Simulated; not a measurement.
# TaGeS2Br: what a guessed cell relaxes into

The task: take a trial cell of TaGeS2Br to zero force and stress.

Program: an electronic-structure code. Level of theory: DFT PBE, scalar-relativistic, plane waves, PAW. These are calculated values, not measurements.

1 further run of the same task is left out (it didn't finish).

## (1) The structure to begin with

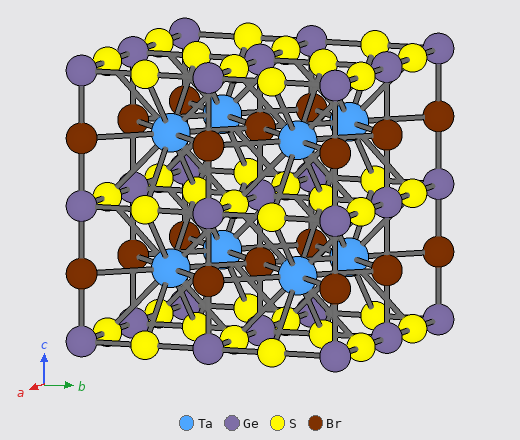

Start, viewed slightly off an axis; tantalum blue, germanium purple, sulfur yellow, bromine brown. 2×2×2 cells are drawn. Atoms on the faces are drawn again on the opposite ones.

Structure file:

```
Ta Ge S Br
1.0
     4.58350    0.00000    0.00000
     0.00000    4.58350    0.00000
     0.00000    0.00000    4.58350
Ta Ge S Br
1 1 2 1
Direct
  0.50000 0.50000 0.50000
  0.00000 0.00000 0.00000
  0.50000 0.00000 0.00000
  0.00000 0.50000 0.00000
  0.00000 0.00000 0.50000
```

Recipe of the guess: ordered mixture on the anion sites of perovskite (P4/mmm, No. 123). The dimensions are guesses.

## (2) The guess as it stands, on a coarse mesh

Input file input.yaml:

```yaml
crystal:
  lattice:
    - [4.58349725, 0.0, 0.0]
    - [0.0, 4.58349725, 0.0]
    - [0.0, 0.0, 4.58349725]
  atoms:
    - { symbol: Ta, position: [0.5, 0.5, 0.5] }
    - { symbol: Ge, position: [0.0, 0.0, 0.0] }
    - { symbol: S, position: [0.5, 0.0, 0.0] }
    - { symbol: S, position: [0.0, 0.5, 0.0] }
    - { symbol: Br, position: [0.0, 0.0, 0.5] }
basis:
  ecutwfc: 420
kpoints:
  mp_grid: { grid: [4, 4, 4] }
hamiltonian:
  xc: pbe
scf:
  occupations: { method: gaussian, width: 0.1 }
  lower_state_search: "off"
output:
  forces: true
  stress: true
  eigenvalues: true
```

On the command line:

```
$ dft run input.yaml --threads 1 --pin off --max-ram 2048MiB --backend cpu --events-out ev --progress --plain --runs-dir out
```

The log of the run, shortened:

```text
Warning: RAYON_NUM_THREADS=1 ignored (pool sized by the plan → 1); use --threads N
[...]
Pseudopotentials: kind: paw
Pseudopotential: Ta, paw, valence charge 13, recommended cutoff 420 eV (normal), Ta.paw
Pseudopotential: Ge, paw, valence charge 14, recommended cutoff 420 eV (normal), Ge.paw
Pseudopotential: S, paw, valence charge 6, recommended cutoff 420 eV (normal), S.paw
Pseudopotential: Br, paw, valence charge 7, recommended cutoff 420 eV (normal), Br.paw
Functional definition: PBE
[...]
Crystal: 5 atoms, lattice volume = 96.292 Å³
Basis set: ecut = 420 eV, 1863 PW (Γ), exchange–correlation on 64×64×64 points (8 copies of the dense FFT grid, shifted against one another)
Bands: 28, of which v1, the nominal top of the filled ones, is band 23 counted from 1 (22 counted from 0)
Symmetry: 16 space group operations
Space group: P4/mmm (ITA 123), of the structure as read, at distance tolerance 4.6e-5 Å
k-points: 18 of 64
[...]
SCF iter   1: F=—  HF=-18809.273143 eV  |F-HF|=—  |Δ(HF+E_count)|=         —  Δρ=5.89e-3  dr2=9.94e-2  ethr=1.77e-3  ⟨swp⟩=6.2  Hψ=5261  notcnv=0  defer=5
[...]
SCF iter   7: F=-18809.262961 eV  HF=-18809.262961 eV  |F-HF|=1.09e-8  |Δ(HF+E_count)|=   7.09e-9  Δρ=5.66e-6  dr2=3.72e-8  ethr=2.17e-10  ⟨swp⟩=10.4  Hψ=2831  notcnv=0
[...]
SCF converged after 7 iterations
Free energy (F): -18809.262961 eV
[...]
E sigma→0 (E₀):  -18809.250240 eV
Entropy (-TS):   -0.025442 eV (-5.088 meV/atom)
Fermi energy:    11.100171 eV
[...]
--- Forces (eV/Å), atoms counted from 1 ---
  atom   1  Ta     0.00000000    -0.00000000     0.00000000
  atom   2  Ge    -0.00000000     0.00000000     0.00000000
  atom   3  S      0.00000000     0.00000000     0.00000000
  atom   4  S      0.00000000    -0.00000000     0.00000000
  atom   5  Br     0.00000000     0.00000000     0.00000000
[...]
--- Stress (GPa, compression-positive) ---
        5.132463       0.000000       0.000000
        0.000000       5.132463       0.000000
        0.000000       0.000000      15.360140
  P = ⅓ Tr σ = 8.5417 GPa (85.417 kbar)
--- Band table (eV; the first three rows and the last of 18) ---
[...]
```

Run time: 6.6 s. Hardware: 1 thread of Arm Neoverse N1, shared host; peak memory 0.45 GiB.

Read-out: pressure 8.5 GPa, largest force 0.00 eV/Å, gap on this mesh none (metal). A guess like this is first relaxed loosely on the coarse mesh.

## (3) Spin check on a coarse mesh

Edit input.yaml of step 2 so:

```diff
@@ -6,3 +6,3 @@
   atoms:
-    - { symbol: Ta, position: [0.5, 0.5, 0.5] }
+    - { symbol: Ta, position: [0.5, 0.5, 0.5], spin: 1.0 }
     - { symbol: Ge, position: [0.0, 0.0, 0.0] }
@@ -24 +24,4 @@
   eigenvalues: true
+  populations: true
+magnetization:
+  spin_polarized: true
```

On the command line:

```
$ dft run input.yaml --threads 1 --pin off --max-ram 2048MiB --backend cpu --events-out ev --progress --plain --runs-dir out
```

The log of the run, shortened:

```text
[...]
SCF converged after 13 iterations
Magnetization: 2.8335 μB (24.4167 up, 21.5833 down)
Absolute magnetization: 3.1711 μB (∫|ρ↑−ρ↓|, with the PAW one-centre terms)
Spin contamination: 0.0888 ħ² per cell (⟨S²⟩ above its minimum at these occupations)
Per-site moments (μB) at R_I (Å): [(2.16484184594917, 1.3369215696477679), (0.028235253676539767, 0.9453463078125001), (-0.05175432570389488, 0.9453463078125001), (-0.05175432570389501, 0.9453463078125001), (-0.010112795391113313, 0.9453463078125001)]
Free energy (F): -18809.611368 eV
[...]
E sigma→0 (E₀):  -18809.606650 eV
Entropy (-TS):   -0.009437 eV (-1.887 meV/atom)
Fermi energy:    11.221133 eV
[...]
--- Forces (eV/Å), atoms counted from 1 ---
  atom   1  Ta     0.00000000    -0.00000000     0.00000000
  atom   2  Ge    -0.00000000     0.00000000     0.00000000
  atom   3  S      0.00000000     0.00000000     0.00000000
  atom   4  S      0.00000000     0.00000000     0.00000000
  atom   5  Br     0.00000000     0.00000000     0.00000000
[...]
--- Stress (GPa, compression-positive) ---
        7.698696       0.000000       0.000000
        0.000000       7.698696       0.000000
        0.000000       0.000000      18.770329
  P = ⅓ Tr σ = 11.3892 GPa (113.892 kbar)
--- Band table (eV; the first three rows and the last of 36) ---
[...]
--- Löwdin populations: 5 sites ---
  site symbol       q [e]    m [muB]
     0     Ta     12.3943     2.8617
     1     Ge     13.6808     0.0461
     2      S      6.3233    -0.0885
     3      S      6.3233    -0.0885
     4     Br      6.8605    -0.0185
  spilling = 0.009079 (of n_electrons = 46.000000)
```

Wall time 17 s (1 thread of Arm Neoverse N1, shared host); peak memory 0.46 GiB.

By site:

```
atom  moment in the atom's sphere (μB)  Löwdin electrons
 Ta1                              2.16             12.39
 Ge2                              0.03             13.68
  S3                             -0.05              6.32
  S4                             -0.05              6.32
 Br5                             -0.01              6.86
```

The Löwdin counts miss 0.42 of the 46 electrons, which the atomic orbitals do not span, so they are no charges.

The same cell is solved with trial moments on Ta. The largest site moment that stays is 2.16 μB and the cell's total 2.83 μB. The workflow keeps spin only above 0.25 μB on a site, so spin is kept from here on.

## (4) Rough relaxation on the coarse mesh

Edit input.yaml of step 3 so:

```diff
@@ -27 +27,6 @@
   spin_polarized: true
+relax:
+  adjacent_minimum: "off"
+  f_tol: 0.04
+  max_steps: 70
+  cell: { stress_tol: 0.4 }
```

On the command line:

```
$ dft run input.yaml --threads 1 --pin off --max-ram 2048MiB --backend cpu --events-out ev --progress --plain --runs-dir out
```

The log of the run:

```text
Warning: RAYON_NUM_THREADS=1 ignored (pool sized by the plan → 1); use --threads N
Engine: dft, aarch64-unknown-linux-gnu
Pseudopotentials: kind: paw
Pseudopotential: Ta, paw, valence charge 13, recommended cutoff 420 eV (normal), Ta.paw
Pseudopotential: Ge, paw, valence charge 14, recommended cutoff 420 eV (normal), Ge.paw
Pseudopotential: S, paw, valence charge 6, recommended cutoff 420 eV (normal), S.paw
Pseudopotential: Br, paw, valence charge 7, recommended cutoff 420 eV (normal), Br.paw
Functional definition: PBE
  parameter kappa = 0.804
  parameter beta = 0.06672455060314922
  exchange = pbe_x(kappa = kappa, mu = beta*pi^2/3)
  correlation = pbe_c(beta = beta)
Crystal: 5 atoms, lattice volume = 96.292 Å³
Basis set: ecut = 420 eV, 1863 PW (Γ), exchange–correlation on 64×64×64 points (8 copies of the dense FFT grid, shifted against one another)
Bands: 29, of which v1, the nominal top of the filled ones, is band 23 counted from 1 (22 counted from 0)
Symmetry: 16 space group operations
Space group: P4/mmm (ITA 123), of the structure as read, at distance tolerance 4.6e-5 Å
Magnetic group: BNS 123.339 (UNI 999), of the structure as read, at distance tolerance 4.6e-5 Å
k-points: 18 of 64
Non-local potential: Ta, projectors of the file, l = 0: 3, l = 1: 2, l = 2: 2, l = 3: 1
Non-local potential: Ge, projectors of the file, l = 0: 2, l = 1: 2, l = 2: 3, l = 3: 1
Non-local potential: S, projectors of the file, l = 0: 2, l = 1: 2, l = 2: 2
Non-local potential: Br, projectors of the file, l = 0: 2, l = 1: 2, l = 2: 2
PAW form: soft (Blöchl's): semilocal exchange-correlation on the pseudo side does not see the compensation charge
PAW one-centre angular grid: Ta, 590 points (default); XC on 64 Gauss nodes
PAW one-centre angular grid: Ge, 590 points (default); XC on 64 Gauss nodes
PAW one-centre angular grid: S, 110 points (default); XC on 64 Gauss nodes
PAW one-centre angular grid: Br, 110 points (default); XC on 64 Gauss nodes
Initial density: superposition of atomic densities (chi_scale 0.1, normalization cell, long waves kept (reshape's long-wave potential 0.00 eV rms))
Starting moments: Σ|m| = 1 μB on 1 of 5 sites
Initial wavefunctions: pseudopotential atomic-orbital guess
Functional: x = pbe(κ = 0.804, μ = 0.2195149727645171), c = pbe(β = 0.06672455060314922)
SCF iter   1: F=—  HF=-18811.780472 eV  |F-HF|=—  |Δ(HF+E_count)|=         —  Δρ=3.66e-2 (↑3.26e-2 ↓3.66e-2)  dr2=1.32e1  dr2_m=8.93e-2  M=1.074 μB ∫|m|=1.192 μB  β_m=1.00  ethr=3.10e-3  ⟨swp⟩=5.8  Hψ=4861  notcnv=0
preconditioner: auto → Kerker (q_TF=auto, 2.412 Å⁻¹)  [metal: Δε(μ)=0.013 eV  Ē_g=11.828 eV  σ=0.100 eV  W_gap=0.07  n_scr=26 (ndim 8)  ℏωp=23.3 eV  f_vac=0.000  D(μ)=6.72/eV (n_scr^D=80)]
spin=Collinear: Kerker preconditioning applied to the charge; magnetization (m = ρ↑ − ρ↓) channel mixes plain (no charge-response kernel on spin).
SCF iter   2: F=—  HF=-18810.278735 eV  |F-HF|=—  |Δ(HF+E_count)|=    1.50e0  Δρ=2.27e-2 (↑2.27e-2 ↓1.73e-2)  dr2=4.20e0  dr2_m=6.01e-2  M=1.787 μB ∫|m|=1.838 μB  β_m=1.00  ethr=3.10e-3  ⟨swp⟩=3.0  Hψ=1944  notcnv=0  defer=25
SCF iter   3: F=—  HF=-18809.612040 eV  |F-HF|=—  |Δ(HF+E_count)|=   6.67e-1  Δρ=1.15e-2 (↑1.03e-2 ↓1.15e-2)  dr2=6.23e-1  dr2_m=5.22e-2  M=2.376 μB ∫|m|=2.460 μB  β_m=1.00  ethr=3.10e-3  ⟨swp⟩=2.5  Hψ=1726  notcnv=0  defer=22
SCF iter   4: F=—  HF=-18809.570533 eV  |F-HF|=—  |Δ(HF+E_count)|=   4.15e-2  Δρ=7.32e-3 (↑7.32e-3 ↓5.93e-3)  dr2=8.04e-2  dr2_m=2.29e-2  M=2.723 μB ∫|m|=2.912 μB  β_m=1.00  ethr=1.36e-3  ⟨swp⟩=2.6  Hψ=1847  notcnv=0  defer=22
SCF iter   5: F=—  HF=-18809.602649 eV  |F-HF|=—  |Δ(HF+E_count)|=   3.21e-2  Δρ=3.82e-3 (↑3.82e-3 ↓3.11e-3)  dr2=3.00e-2  dr2_m=3.10e-3  M=2.816 μB ∫|m|=3.085 μB  β_m=1.00  ethr=1.75e-4  ⟨swp⟩=2.3  Hψ=1652  notcnv=0  defer=24
SCF iter   6: F=—  HF=-18809.608638 eV  |F-HF|=—  |Δ(HF+E_count)|=   5.99e-3  Δρ=1.13e-3 (↑1.13e-3 ↓1.10e-3)  dr2=8.36e-3  dr2_m=1.98e-4  M=2.811 μB ∫|m|=3.120 μB  β_m=0.30  ethr=6.53e-5  ⟨swp⟩=2.0  Hψ=1552  notcnv=0  defer=25
Mixer restart at iter 6: flushing history
spin-set hold released at iteration 6 (site moments contracting): the magnetisation degrees of freedom join the quasi-Newton model from the next iteration; the mixer history was flushed
SCF iter   7: F=—  HF=-18809.609486 eV  |F-HF|=—  |Δ(HF+E_count)|=   8.48e-4  Δρ=8.06e-4 (↑7.47e-4 ↓8.06e-4)  dr2=2.68e-3  dr2_m=1.55e-4  M=2.822 μB ∫|m|=3.137 μB  β_m=0.58  ethr=1.82e-5  ⟨swp⟩=1.1  Hψ=1040  notcnv=0  defer=25
SCF iter   8: F=—  HF=-18809.611196 eV  |F-HF|=—  |Δ(HF+E_count)|=   1.71e-3  Δρ=3.62e-4 (↑3.62e-4 ↓3.17e-4)  dr2=4.00e-4  dr2_m=3.94e-5  M=2.832 μB ∫|m|=3.161 μB  β_m=0.70  ethr=5.83e-6  ⟨swp⟩=2.2  Hψ=1372  notcnv=0  defer=25
SCF iter   9: F=—  HF=-18809.611359 eV  |F-HF|=—  |Δ(HF+E_count)|=   1.63e-4  Δρ=1.16e-4 (↑1.16e-4 ↓1.13e-4)  dr2=8.28e-5  dr2_m=2.12e-6  M=2.834 μB ∫|m|=3.170 μB  β_m=0.79  ethr=8.70e-7  ⟨swp⟩=2.0  Hψ=1702  notcnv=0  defer=25
SCF iter  10: F=—  HF=-18809.611370 eV  |F-HF|=—  |Δ(HF+E_count)|=   1.04e-5  Δρ=5.46e-5 (↑5.46e-5 ↓5.24e-5)  dr2=2.04e-5  dr2_m=2.51e-7  M=2.833 μB ∫|m|=3.172 μB  β_m=0.78  ethr=1.80e-7  ⟨swp⟩=2.0  Hψ=1606  notcnv=0  defer=25
SCF iter  11: F=—  HF=-18809.611368 eV  |F-HF|=—  |Δ(HF+E_count)|=   1.82e-6  Δρ=2.72e-5 (↑2.72e-5 ↓1.73e-5)  dr2=1.44e-6  dr2_m=2.56e-7  M=2.833 μB ∫|m|=3.173 μB  β_m=0.89  ethr=4.43e-8  ⟨swp⟩=2.0  Hψ=1712  notcnv=0  defer=25
iter 12 did not close the SCF: its close was put off for a magnetic moment that had not settled (scf_convergence_deferred on its scf_iter line)
SCF iter  12: F=-18809.611368 eV  HF=-18809.611368 eV  |F-HF|=2.65e-8  |Δ(HF+E_count)|=   5.71e-7  Δρ=4.80e-6 (↑4.80e-6 ↓4.45e-6)  dr2=2.68e-8  dr2_m=1.14e-8  M=2.833 μB ∫|m|=3.173 μB  β_m=0.94  ethr=2.17e-10  ⟨swp⟩=7.1  Hψ=5102  notcnv=0
SCF iter  13: F=-18809.611368 eV  HF=-18809.611368 eV  |F-HF|=6.80e-10  |Δ(HF+E_count)|=   4.34e-8  Δρ=1.01e-6 (↑1.01e-6 ↓7.93e-7)  dr2=1.54e-9  dr2_m=3.66e-10  M=2.833 μB ∫|m|=3.172 μB  ethr=5.82e-11  ⟨swp⟩=2.1  Hψ=3617  notcnv=0
SCF 1 converged in 13 iterations: F = -18809.611368 eV  dr2 = 1.54e-9
relax step   1: F+E_penalty+E_count = -18809.61136850 eV  Δ(F+E_penalty+E_count) = +0.000e0 eV  max|allowed force component| = 3.428e-29 eV/Å  Δτ_max = 0.0000 Å  P = +11.389 GPa  Ω = 96.292 Å³  (13 SCF iters, dr2 threshold 1.00e-7 eV, accepted)
[... 21 lines left out ...]
relax step   2: F+E_penalty+E_count = -18810.07547483 eV  Δ(F+E_penalty+E_count) = -4.641e-1 eV  max|allowed force component| = 6.058e-29 eV/Å  Δτ_max = 0.0000 Å  P = +3.566 GPa  Ω = 104.722 Å³  energy of the carried Pulay correction = -1.441e-3 eV  (10 SCF iters, dr2 threshold 5.00e-7 eV, accepted)
[... 17 lines left out ...]
relax step   3: F+E_penalty+E_count = -18810.15094281 eV  Δ(F+E_penalty+E_count) = -7.547e-2 eV  max|allowed force component| = 5.522e-30 eV/Å  Δτ_max = 0.0000 Å  P = +0.822 GPa  Ω = 109.000 Å³  energy of the carried Pulay correction = -2.131e-3 eV  (9 SCF iters, dr2 threshold 5.00e-7 eV, accepted)
[... 13 lines left out ...]
relax step   4: F+E_penalty+E_count = -18810.15720199 eV  Δ(F+E_penalty+E_count) = -6.259e-3 eV  max|allowed force component| = 5.128e-31 eV/Å  Δτ_max = 0.0000 Å  P = +0.104 GPa  Ω = 110.382 Å³  energy of the carried Pulay correction = -2.357e-3 eV  (6 SCF iters, dr2 threshold 5.00e-7 eV, accepted)
[... 13 lines left out ...]
relax step   5: F+E_penalty+E_count = -18810.16103214 eV  Δ(F+E_penalty+E_count) = -3.830e-3 eV  max|allowed force component| = 1.497e-29 eV/Å  Δτ_max = 0.0000 Å  P = +0.143 GPa  Ω = 110.382 Å³  stress off target by 2.95e-1 GPa  SCF on the basis re-selected at this cell (its energy is not comparable with the rows above)  (7 SCF iters)
basis re-selected at this cell: Δ(F+E_penalty+E_count) = -3.830e-3 eV, ΔP = +0.039 GPa vs the last step (what re-selecting the basis moved, of the pressure what is left beyond the Pulay correction that the steps carried, after the strain that the cell walked since its last selection, with what the two solves' SCF thresholds leave and, on support functions, any second-order correction that the steps lacked; it is no measure of the basis error at this ecutwfc). The dense FFT grid was sized anew with the basis: this SCF ran on 32×32×36 points, the steps before it on 32×32×32, so part of this shift can come from that change (see relax.cell in the input reference). This SCF's stress stands 2.95e-1 GPa from its target on what of the cell is left free (relax.cell.stress_tol is 4.00e-1 GPa) and its largest allowed force component is 1.50e-29 eV/Å (relax.f_tol is 4.00e-2 eV/Å): within both
SCF converged after 7 iterations
Magnetization: 2.8196 μB (24.4098 up, 21.5902 down)
Absolute magnetization: 3.3286 μB (∫|ρ↑−ρ↓|, with the PAW one-centre terms)
Spin contamination: 0.1212 ħ² per cell (⟨S²⟩ above its minimum at these occupations)
Per-site moments (μB) at R_I (Å): [(2.3039357447902744, 1.3714996573980196), (0.01915752884774196, 0.9697967081411663), (-0.08694058010152211, 0.9697967081411663), (-0.08694058010152207, 0.9697967081411663), (-0.013896445534102976, 1.029716875804915)]
Free energy (F): -18810.161032 eV
Harris-Foulkes:  -18810.161032 eV  (|F-HF|=4.58e-10)
Internal energy: -18810.149914 eV  (E = F + TS)
E sigma→0 (E₀):  -18810.155473 eV
Entropy (-TS):   -0.011118 eV (-2.224 meV/atom)
Fermi energy:    8.969380 eV
--- Per-component energies (eV) ---
  E_band       = -366.103464
  E_kinetic    = 819.984208
  E_local      = -3941.945365  (includes V_loc(G=0)·N_el)
  E_nonlocal   = 558.793517
  E_hartree    = 1590.606880
  E_xc         = -748.896046
  E_vxc        = -542.207655  (∫ρ·V_xc dr)
  E_paw        = -13860.906706  (= ΣΔE_a)
  E_vpaw       = -441.942416  (= ΣTr[D̂ρ^β])
  E_aug_tail   = 0.000431  (compensation charges beyond the density's cutoff)
  E_ewald      = -3227.786834
  E_smearing   = -0.011118  (= −TS)
  E_closure    = -0.000000  (closes the sum)
  Σ components = -18810.161032   (vs F -18810.161032, Δ=0.00e0)
--- Forces (eV/Å), atoms counted from 1 ---
  atom   1  Ta    -0.00000000     0.00000000     0.00000000
  atom   2  Ge    -0.00000000     0.00000000     0.00000000
  atom   3  S     -0.00000000     0.00000000     0.00000000
  atom   4  S      0.00000000     0.00000000     0.00000000
  atom   5  Br    -0.00000000     0.00000000     0.00000000
  max |Σ_I F_I| component: 1.98e-29 eV/Å
--- Stress (GPa, compression-positive) ---
        0.295267       0.000000       0.000000
        0.000000       0.295267       0.000000
        0.000000       0.000000      -0.160785
  P = ⅓ Tr σ = 0.1432 GPa (1.432 kbar)
--- Band table (eV; the first three rows and the last of 36) ---
  k-point 0 ↑: bands = ["-60.6740", "-27.2934", "-27.2385", "-27.2385", "-16.6516", "-16.5628", "-16.5628", "-16.5452", "-16.4748", "-8.2064", "-5.0821", "-3.0443", "1.4100", "2.1340", "2.1340", "3.3315", "5.3809", "5.3809", "6.8049", "7.0562", "7.3647", "7.3647", "7.4298", "7.7685", "8.1784", "8.2167", "8.3248", "8.3248", "14.3013"]
[... 3 lines left out ...]
--- Relaxed structure (4 steps of the walk, 4 accepted, 1 SCFs on fresh bases) ---
  F+E_penalty+E_count = -18810.16103214 eV   max|allowed force component| = 1.497e-29 eV/Å   (the final SCF, on the basis selected at the relaxed cell)
  cell:  # Å, volume = 110.3818 Å³
    - [4.7020446455329274, -1.179632090937182e-33, 0.0]
    - [-1.564818079814629e-33, 4.7020446455329274, 0.0]
    - [0.0, 0.0, 4.992566670569286]
  atoms:
    - { symbol: Ta, position: [0.5, 0.5, 0.49999999999999994] }
    - { symbol: Ge, position: [-4.773071580227033e-35, -3.8736069220549515e-36, 0.0] }
    - { symbol: S, position: [0.5, 2.363556765999592e-36, 0.0] }
    - { symbol: S, position: [7.438638377437726e-35, 0.5, 0.0] }
    - { symbol: Br, position: [-3.1317127149495113e-35, -2.8887916028884378e-36, 0.49999999999999994] }
--- Löwdin populations: 5 sites ---
  site symbol       q [e]    m [muB]
     0     Ta     12.3195     2.9941
     1     Ge     13.6652     0.0383
     2      S      6.3431    -0.1385
     3      S      6.3431    -0.1385
     4     Br      6.9951    -0.0219
  spilling = 0.007263 (of n_electrons = 46.000000)
```

Wall time 70 s (1 thread of Arm Neoverse N1, shared host); peak memory 0.5 GiB.

The steps of the relaxation:

| step | E - E(step 1) (eV/cell) | largest force component (eV/Å) | pressure (GPa) | volume (Å³) |
| --- | --- | --- | --- | --- |
| 1 | 0.0000 | 0.0000 | 11.39 | 96.29 |
| 2 | -0.4641 | 0.0000 | 3.57 | 104.72 |
| 3 | -0.5396 | 0.0000 | 0.82 | 109.00 |
| 4 | -0.5458 | 0.0000 | 0.10 | 110.38 |
| 5 | -0.5497 | 0.0000 | 0.14 | 110.38 |

Step 1 is the start. Step 5 repeats the geometry before it on a plane-wave basis chosen anew for that cell, so its energy need not be comparable with the rows above.

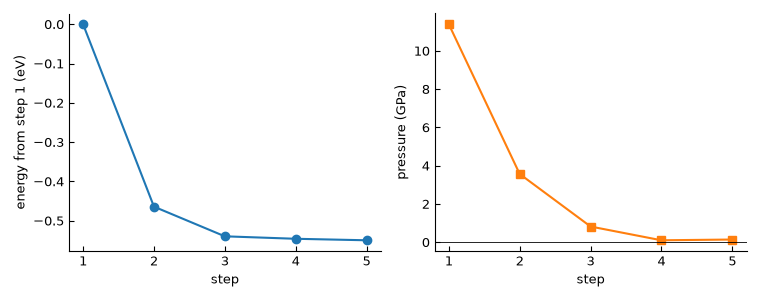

Energy and pressure along the relaxation.

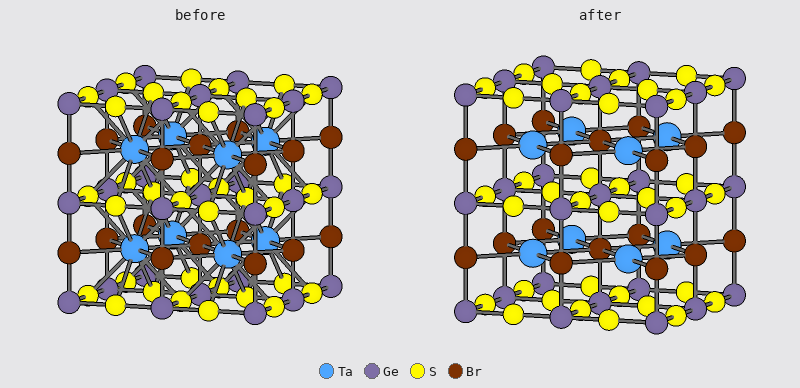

Before and after, at one scale.

|  | before | after | change |
| --- | --- | --- | --- |
| a (Å) | 4.583 | 4.702 | +2.6 % |
| b (Å) | 4.583 | 4.702 | +2.6 % |
| c (Å) | 4.583 | 4.993 | +8.9 % |
| volume (Å³/atom) | 19.26 | 22.08 | +14.6 % |
| shortest distance (Å) | 2.292 | 2.351 | +2.6 % |
| space group (0.01 Å) | P4/mmm | P4/mmm | same |

Forces and stress were held to the start's 16 operations: a distortion of lower symmetry was not tested.

Site by site:

```
atom  moment in the atom's sphere (μB)  Löwdin electrons
 Ta1                              2.30             12.32
 Ge2                              0.02             13.67
  S3                             -0.09              6.34
  S4                             -0.09              6.34
 Br5                             -0.01              7.00
```

The Löwdin counts miss 0.33 of the 46 electrons, which the atomic orbitals do not span, so they are no charges.

(Continued in part 2 of 2.)
